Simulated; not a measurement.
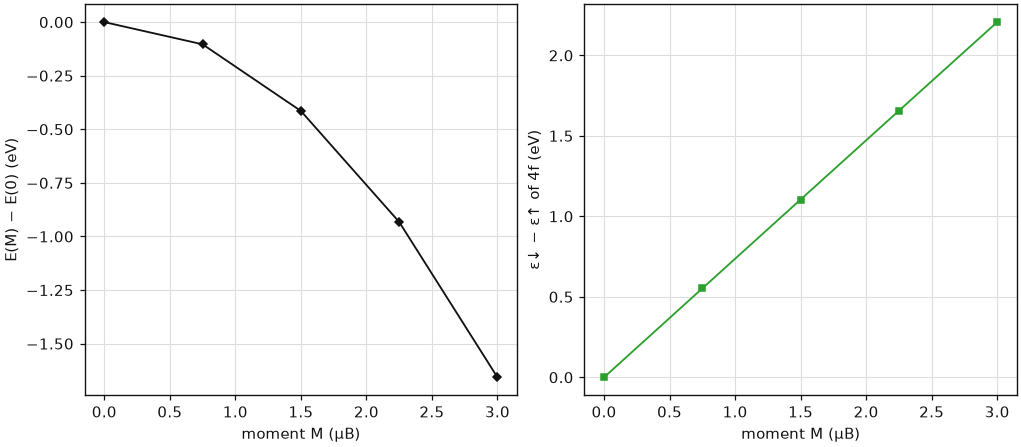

For Ho in [Xe] 4f11 6s2, the spin moment of the 4f shell is fixed at a series of values. Level of theory: scalar-relativistic Kohn-Sham, PBEsol, spin-polarised, spherical densities, finite nucleus. Computed with the in-house radial solver. The plot shows the energy and the exchange splitting.

### What is the spin-polarisation energy, and which exchange integral follows?

The energy falls with the moment, to −1.66 eV at M = 3 μB, the largest moment run, in line with Hund's first rule (at fractional spins the functional's fractional-spin error adds to the fall). A fit E = −I M²/4 gives an exchange integral I of about 0.74 eV, and the exchange splitting grows nearly in proportion to M, to 2.21 eV (0.74 eV per μB).

Cost: 5 timed runs behind this needed 0.22 to 0.23 s of wall time each (median 0.23 s), on one thread (processor not recorded).
